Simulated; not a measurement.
## Run report: C$_{3}$H$_{3}$F$_{3}$ (charge +1), single-point calculation

C$_{3}$H$_{3}$F$_{3}$, charge +1, multiplicity 2, computed with CCSD(T)/6-31G, UHF.

The geometry is that of the parent species in another charge or spin state. The geometry comes from this level: PBE0-D4/def2-TZVP.

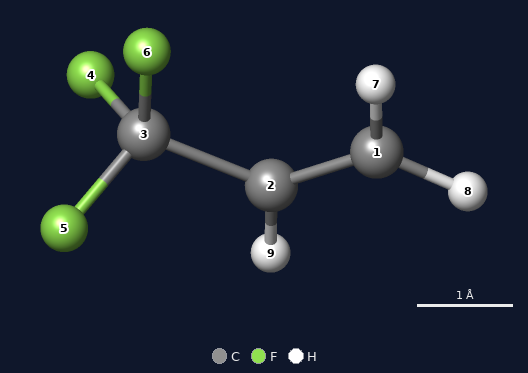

*The structure (ball-and-stick view, seen at a tilt; atoms are numbered from 1 in the order of the input).*

## Key numbers

| quantity | value |
| --- | --- |
| outcome | converged |
| total energy | −413.761412 hartree |
| SCF energy | −413.139799 hartree |
| MP2 energy | −413.722436 hartree |
| CCSD energy | −413.748496 hartree |
| correlation energy | −0.621613 hartree |
| (T) correction | −0.012916 hartree |
| basis functions | 60 |
| T1 diagnostic | 0.015 |
| ⟨S²⟩ | 0.754 |
| SCF solution under orbital rotations | stable |
| hardware | 1 thread of Arm Neoverse V2, 24 GiB of memory available, shared host |
| wall time | 10 s |
| peak memory | 0.29 GiB |

## The input
```yaml
crystal:
  periodic: [false, false, false]
  atoms:
    - {symbol: C, position_ang: [0.185110, -1.279250, 0.558490]}
    - {symbol: C, position_ang: [-0.498610, -0.194110, 0.244670]}
    - {symbol: C, position_ang: [0.092490, 0.961700, -0.490280]}
    - {symbol: F, position_ang: [-0.564360, 1.187930, -1.638800]}
    - {symbol: F, position_ang: [0.002970, 2.088280, 0.233990]}
    - {symbol: F, position_ang: [1.380490, 0.784820, -0.795380]}
    - {symbol: H, position_ang: [1.229760, -1.386130, 0.292520]}
    - {symbol: H, position_ang: [-0.283400, -2.095970, 1.093340]}
    - {symbol: H, position_ang: [-1.544440, -0.067270, 0.501440]}
basis:
  gaussian: {orbitals: 6-31G}
magnetization: {spin_polarized: true, initial_magnetization: 1}
scf: {omitted_lower_state_checks: [cluster_reference, increment]}
correlation: {method: ccsd_t, frozen_orbitals: {C: 1, F: 1, H: 0}}
total_charge: 1
```

Run as:
```bash
dft run in.yaml --threads 1 --pin off --max-ram 3480MiB --events-out events.jsonl --progress --plain --runs-dir runs
```

## What the program printed
```
Functional definition: HF
  name "HF"
  exchange = exact_x
  correlation = 0
these checks for a lower state are left out or cut short: cluster_reference, increment
702 factors; integrals over basis functions are off by at most 2.5e-4 eV
mean field evaluation 1: about -11236.5916 eV, gradient 3.7e1 eV
mean field evaluation 2: about -11236.5981 eV, gradient 3.7e1 eV
mean field evaluation 4: about -11242.0515 eV, gradient 2.3e0 eV
mean field evaluation 8: about -11242.1066 eV, gradient 7.2e-4 eV
mean field -11242.10663894 eV, -413.1397988075 hartree, gradient 2.0e-6 eV, S^2 0.754005; 0 other end points of the search recorded, 0 dependent functions left out
6 core orbitals not correlated: weight in the atoms' cores, before any rotation towards them, 1.000 or more for the frozen orbitals, at most 0.000 for the correlated occupied ones
reference -11242.10663894 eV, -413.1397988075 hartree; 18, 17 occupied and 36, 37 virtual orbitals, 702 factors
second order -15.85436940 eV of doubles, -0.00000000 eV of singles
cycle   1  -15.92111510 eV  change   -6.7e-2 eV  update   1.1e-1
cycle   2  -16.40601126 eV  change   -4.8e-1 eV  update   3.2e-2
cycle   3  -16.55310977 eV  change   -1.5e-1 eV  update   2.1e-2
cycle   4  -16.56383956 eV  change   -1.1e-2 eV  update   7.7e-3
cycle   5  -16.56225525 eV  change    1.6e-3 eV  update   6.0e-3
cycle   6  -16.56269945 eV  change   -4.4e-4 eV  update   3.1e-3
cycle   7  -16.56292417 eV  change   -2.2e-4 eV  update   1.5e-3
cycle   8  -16.56320160 eV  change   -2.8e-4 eV  update   7.2e-4
cycle   9  -16.56346367 eV  change   -2.6e-4 eV  update   2.8e-4
cycle  10  -16.56353524 eV  change   -7.2e-5 eV  update   1.2e-4
cycle  11  -16.56350376 eV  change    3.1e-5 eV  update   4.9e-5
cycle  12  -16.56350250 eV  change    1.3e-6 eV  update   2.6e-5
perturbative correction -0.35146230 eV, -0.0129160014 hartree
Total energy: -11259.02160375 eV, -413.7614122987 hartree
Checks for a lower state left out: cluster_reference, increment
```
